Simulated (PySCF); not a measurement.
**Run report: C5H15ClSi2, NMR shielding calculation**

C5H15ClSi2, SMILES C[Si](C)(C)[Si](C)(C)Cl, computed with GIAO wB97X-D/pcSseg-1 NMR shielding, non-relativistic, IEF-PCM chloroform (PySCF 2.14.0).

The geometry comes from this level: PBE0-D3(BJ)/def2-SVP. Figures and captions count atoms from 1; the log counts them from 0 in places.

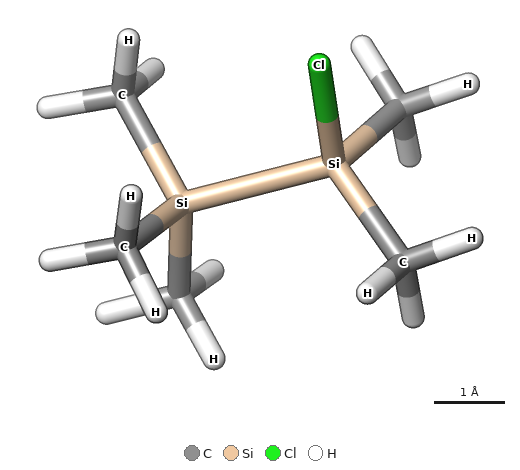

The structure as given in the input (stick view, seen at a tilt).

**Input**
```
{"job": {"xc": "wB97X-D", "basis": "pcSseg-1", "solvent": "chloroform", "kind": "nmr", "pop": true}, "charge": 0, "multiplicity": 1}
C     -1.976217     0.936924    -1.119401
Si    -0.991762    -0.064691     0.138142
C     -1.529034     0.385759     1.887761
C     -1.228290    -1.913641    -0.164974
Si     1.263419     0.537404    -0.082640
C      1.942403     0.334885    -1.820897
C      2.398829    -0.283460     1.166521
Cl     1.272270     2.605578     0.343139
H     -1.702018     0.665169    -2.151074
H     -3.058715     0.767471    -0.999519
H     -1.778461     2.012150    -0.986854
H     -0.993869    -0.217855     2.637935
H     -2.610025     0.219228     2.025982
H     -1.313967     1.447074     2.089131
H     -0.650074    -2.514372     0.554716
H     -2.289865    -2.191112    -0.057625
H     -0.908344    -2.198055    -1.179951
H      2.969182     0.726188    -1.888328
H      1.959208    -0.731002    -2.100287
H      1.320397     0.872949    -2.551546
H      2.045161    -0.108733     2.193881
H      3.423910     0.110768     1.083225
H      2.431113    -1.371643     0.992743
```

The first line tells a small driver script what to run in PySCF; the rest is the geometry in Å.

Machine: 1 CPU thread, shared host.

Launch command:
```bash
OMP_NUM_THREADS=1 python <driver script> task.json out
```

**What the program printed**
```
coarse grid: 19608 points
cycle   1  E = -1238.6195905127  dE =  3.739e-01  |g| = 4.580e-01  |ddm| = 4.030e+00
cycle   2  E = -1238.6530240128  dE = -3.343e-02  |g| = 3.287e-01  |ddm| = 7.127e-01
cycle   3  E = -1238.6784340886  dE = -2.541e-02  |g| = 2.476e-02  |ddm| = 2.827e-01
cycle   4  E = -1238.6786626449  dE = -2.286e-04  |g| = 7.388e-03  |ddm| = 5.023e-02
cycle   5  E = -1238.6786785480  dE = -1.590e-05  |g| = 2.737e-03  |ddm| = 1.378e-02
cycle   6  E = -1238.6786802351  dE = -1.687e-06  |g| = 3.722e-04  |ddm| = 3.924e-03
final grid: 172224 points
cycle   7  E = -1238.7379023842  dE = -2.639e-04  |g| = 6.006e-03  |ddm| = 4.482e-02
cycle   8  E = -1238.7379089113  dE = -6.527e-06  |g| = 4.123e-03  |ddm| = 1.103e-02
cycle   9  E = -1238.7379124519  dE = -3.541e-06  |g| = 4.659e-04  |ddm| = 3.745e-03
cycle  10  E = -1238.7379125445  dE = -9.259e-08  |g| = 1.658e-04  |ddm| = 1.089e-03
cycle  11  E = -1238.7379125532  dE = -8.694e-09  |g| = 5.123e-05  |ddm| = 3.238e-04
cycle  12  E = -1238.7379125541  dE = -8.963e-10  |g| = 1.149e-05  |ddm| = 1.030e-04
```

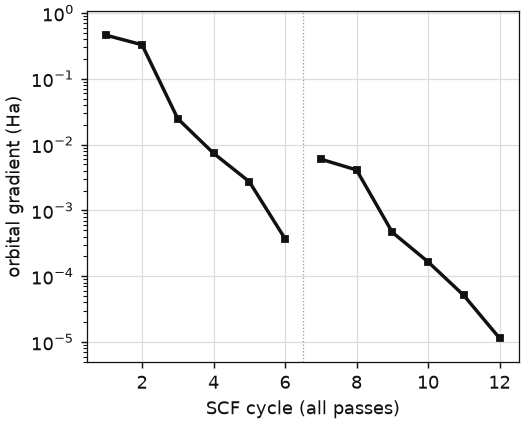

Convergence of the self-consistent field: orbital gradient against the SCF cycle. The dotted line marks the change from a coarse to the final integration grid. The first 6 cycles use a coarse grid, the final grid takes over at cycle 7, and the field converges after 12 cycles in all.

```
converged SCF energy = -1238.7379125541

GIAO shielding tensors (ppm)
atom      isotropic    diamagn.    paramagn.     s11        s22        s33       span
  0 C      188.884     256.541     -67.657    186.251    188.797    191.603      5.352
  1 Si     370.573     883.094    -512.521    344.979    382.652    384.088     39.110
  2 C      188.841     256.538     -67.697    186.234    188.733    191.555      5.321
  3 C      188.182     256.726     -68.544    184.145    189.906    190.497      6.352
  4 Si     314.306     881.696    -567.389    288.140    300.566    354.213     66.074
  5 C      182.650     256.839     -74.188    172.484    185.157    190.311     17.827
  6 C      182.584     256.853     -74.269    172.398    185.121    190.232     17.834
  7 Cl     976.921    1151.604    -174.683    919.821    992.274   1018.669     98.848
  8 H       31.323      32.780      -1.457     26.862     29.148     37.959     11.097
  9 H       31.209      30.413       0.796     26.578     28.293     38.756     12.178
 10 H       31.073      32.528      -1.455     25.999     30.251     36.968     10.969
 11 H       31.325      32.759      -1.434     26.891     29.134     37.950     11.059
 12 H       31.204      30.403       0.801     26.575     28.280     38.756     12.181
 13 H       31.048      32.538      -1.490     25.911     30.305     36.928     11.016
 14 H       31.368      33.067      -1.700     26.740     29.391     37.971     11.231
 15 H       31.119      30.562       0.557     26.537     28.341     38.478     11.942
 16 H       31.366      33.061      -1.695     26.755     29.355     37.988     11.233
 17 H       30.742      29.156       1.586     26.334     28.257     37.635     11.301
 18 H       31.184      32.531      -1.347     26.800     28.670     38.083     11.283
 19 H       30.866      32.410      -1.544     26.447     29.445     36.705     10.258
 20 H       30.856      32.399      -1.543     26.448     29.424     36.696     10.248
 21 H       30.726      29.135       1.591     26.319     28.240     37.620     11.302
 22 H       31.171      32.521      -1.350     26.776     28.681     38.057     11.280
```

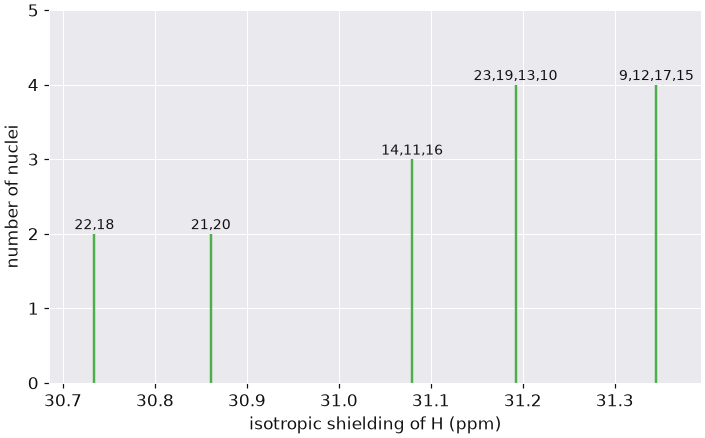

Isotropic shieldings of the hydrogen nuclei in this fixed geometry, labelled by atom number; shielding grows to the right, so chemical shift grows to the left. The least shielded is H22 (30.7 ppm), the most shielded H15 (31.4 ppm).

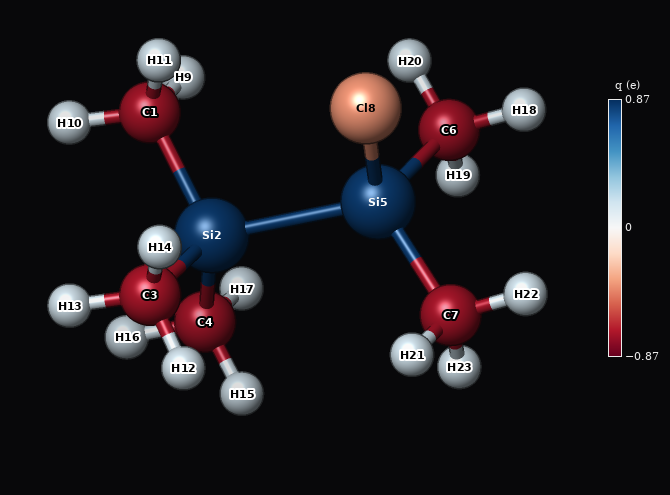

IAO charges, as the colour of each atom (ball-and-stick view, seen at a tilt; atoms are numbered from 1 in the order of the input). By element: C −0.71 to −0.70, Si +0.82 to +0.83, Cl −0.39 and H +0.15 to +0.16 e.

**Summary**

- outcome: converged
- total energy: −1238.737913 hartree
- HOMO: −8.94 eV
- LUMO: 2.25 eV
- dipole moment: 3.28 D
- isotropic shielding, C: 182.6 to 188.9 ppm
- isotropic shielding, Si: 314.3 to 370.6 ppm
- isotropic shielding, Cl: 976.9 ppm
- isotropic shielding, H: 30.7 to 31.4 ppm
- wall time: 67 s
- peak memory: 1.4 GiB

Hardware: one thread of Arm Neoverse V1. The machine was shared with other jobs.
